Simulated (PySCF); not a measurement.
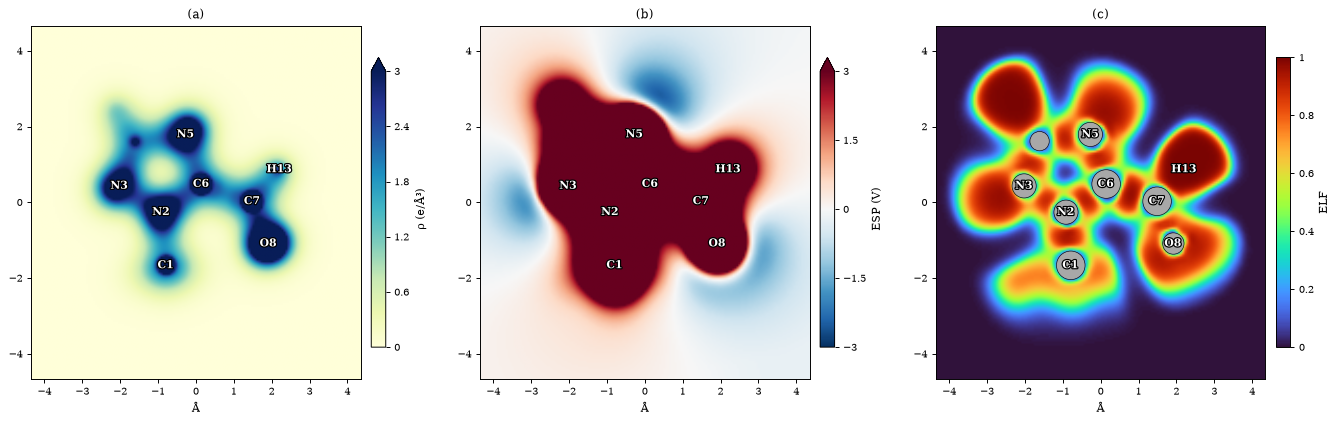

Figure. C$_{4}$H$_{5}$N$_{3}$O (SMILES Cn1ncnc1C=O). (a) electron density; (b) molecular electrostatic potential; (c) electron localisation function on the plane of atoms O8, C7 and H13. Grey discs cover the atomic cores in the ELF map.

Geometry: GFN2-xTB, normal-mode sample at 600 K.

Computed with PBE0/pcSseg-1, SCF density, gas phase, non-relativistic (PySCF).

Input file:

```
{"job": {"kind": "nmr", "xc": "PBE0", "basis": "pcSseg-1"}, "charge": 0, "multiplicity": 1}
C     -1.385385    -0.800548     0.177837
N     -0.006574    -0.565859    -0.019078
N      0.892075    -1.417852    -0.503385
C      1.931589    -0.724742    -0.599651
N      1.829498     0.553497    -0.051389
C      0.467149     0.631747     0.107738
C     -0.291346     1.822006     0.285103
O     -1.470021     1.960929     0.431136
H     -2.057109    -0.782353    -0.842127
H     -1.767553     0.064270     1.110036
H     -1.429723    -1.981394     0.740481
H      2.930350    -1.022971    -0.781609
H      0.358103     2.714849     0.351511
```

Launched as:

```sh
OMP_NUM_THREADS=1 python probes_run.py task.json out
```

Q: Describe what can be read from this map.

A: Atoms in the plane: C, N, O and H.
C–O (1.20 Å): ρ is about 3.4 e/Å³ halfway; the ELF peaks at about 0.85 between the atoms: a short, multiple covalent bond.
N–N (1.33 Å): ρ is about 2.6 e/Å³ halfway; the ELF peaks at about 0.90 between the atoms, as expected for localised, covalent bonding.
C–C (1.42 Å): ρ at the midpoint is about 2 e/Å³; the ELF peaks at about 0.95 between the atoms (a covalent bond).
C–N (1.29 Å): ρ is about 2.7 e/Å³ halfway; the ELF peaks at about 0.90 between the atoms, as expected for a covalent bond.
C–N (1.37 Å): ρ at the midpoint is about 2.3 e/Å³; the ELF peaks at about 0.90 between the atoms: a covalent bond.
The ELF also peaks beside O8, N3 and N5, away from the bonds: lone-pair regions.
Outside the dense part of the molecule the potential is most negative (−2.5 V) near N5.

Timing: the PBE0/pcSseg-1 NMR shielding run behind this (13 atoms in its input) took 69 s on one thread (processor not recorded).
